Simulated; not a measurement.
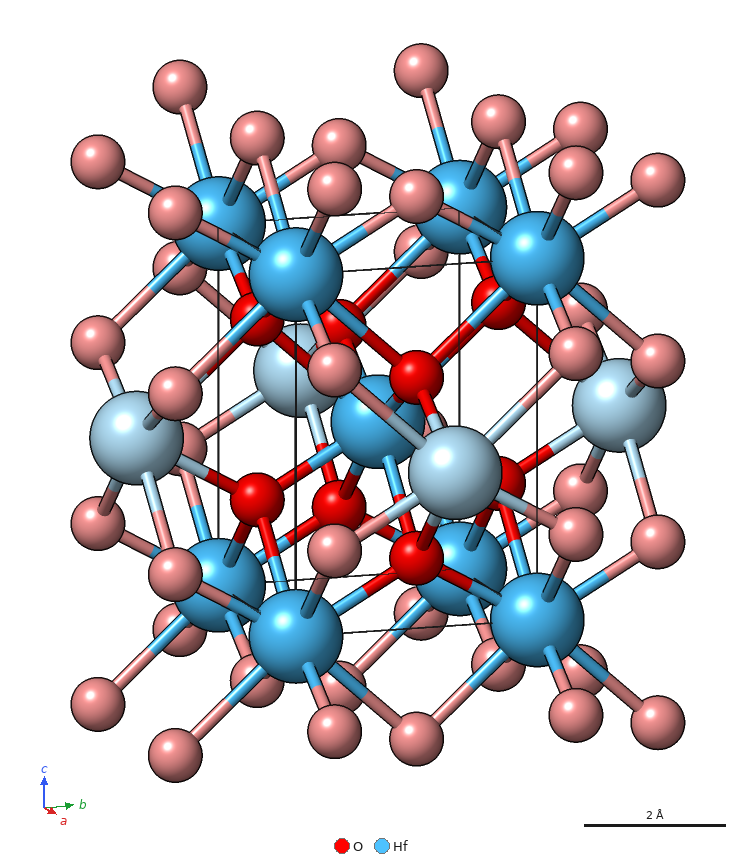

The image is a ball-and-stick drawing of a crystal, viewed slightly off an axis. Atoms at the boundary of the simulation cell (the box) are drawn once for each face, edge or corner they touch. Bonded atoms from the next cells complete the picture, in fainter colours.

Computational set-up: DFT, PAW plane waves, PBE, a cutoff energy of 420 eV, k-points on a 7×7×5 grid, Fermi-Dirac smearing of 0.1 eV, no spin polarisation.

Q: What are the atomic charges by Bader's partition?

A: Hf +2.66 e; O -1.33 e.

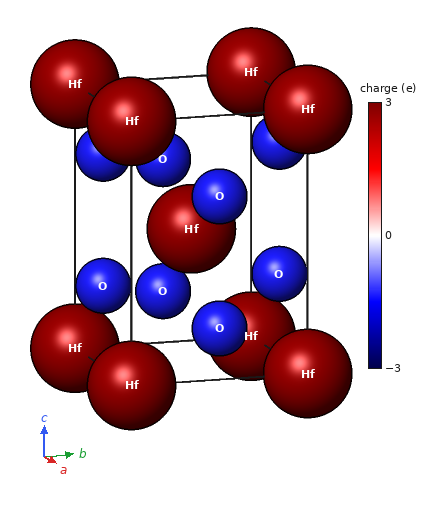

The atoms coloured by those charges.

The initial geometry was a generated cell, made by putting these elements into a known structure type (the compound may or may not exist in this form). The final geometry of a relaxation with the program, DFT, PAW plane waves, PBE is shown.

Run time: the run behind this (6 atoms in its input) took 43 s on 2 threads (processor not recorded). The command was `dft run input.yaml --threads 2 --pin off --max-ram 2560MiB --backend cpu --events-out ev --progress --plain --runs-dir out`. The program was a development build.
